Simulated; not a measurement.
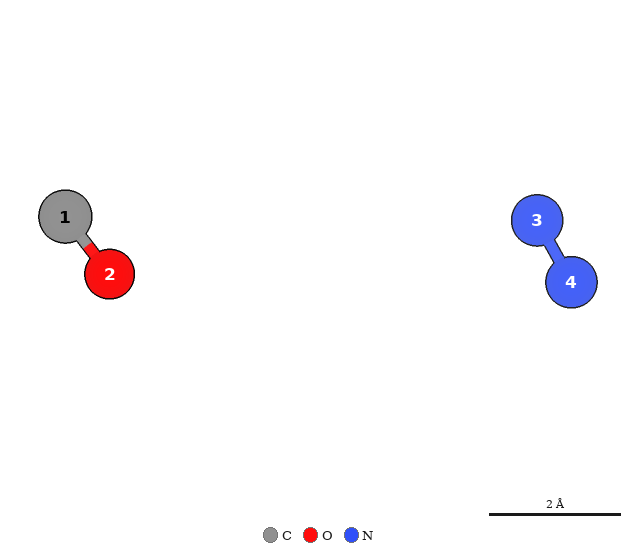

The picture comes from a calculation with the program.

Geometry: a pair of rigid molecules at a changed separation.

Give the bond lengths.

```json
{"bond": "C1–O2", "length (Å)": "1.124", "order": "triple"}
{"bond": "N3–N4", "length (Å)": "1.089", "order": "triple"}
```

Timing: the PBE-D4/def2-TZVPPD run behind this (4 atoms in its input) took 0.4 s on 2 threads (processor not recorded). The program was a development build.
